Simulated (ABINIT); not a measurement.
# Vibrational modes of MoS₂

A single layer of MoS₂ with a hexagonal cell, 3.1 Å from its lowest to its highest nuclei, a = 3.121 Å in the plane. The arrows show how the atoms move in two of the vibrations at the zone centre; half a period later all arrows turn round. Modes computed with LDA in ABINIT (a plane-wave cutoff of 980 eV and 9 × 9 × 1 k-points).

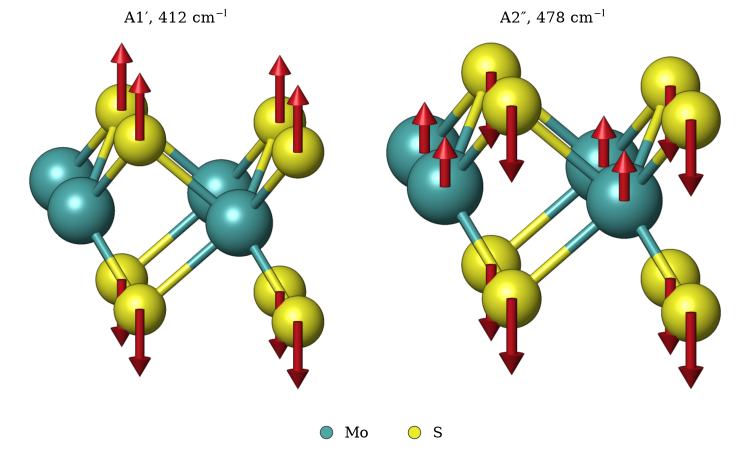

- The A1′ mode at 412 cm⁻¹: the Mo atom stays at rest and the S atoms move.
- The A2″ mode at 478 cm⁻¹: S has 60 % of the kinetic energy.

Measured cost of this study's runs, whether or not they are used above (ABINIT, LDA, MoS2, 3 atoms, k-mesh 9×9×1, cutoff 36 Ha), on shared hosts:

| run | hardware | wall time |
| --- | --- | --- |
| single point | 8 MPI ranks of Arm Neoverse V1 | 25 s |
| zone-centre linear response | 8 MPI ranks of Arm Neoverse V1 | 5.6 min |
| zone-centre analysis | 1 thread of Arm Neoverse V1 | 0.51 s |

Each time is that of one step. Some steps read the files of earlier runs, which need not all be listed here.
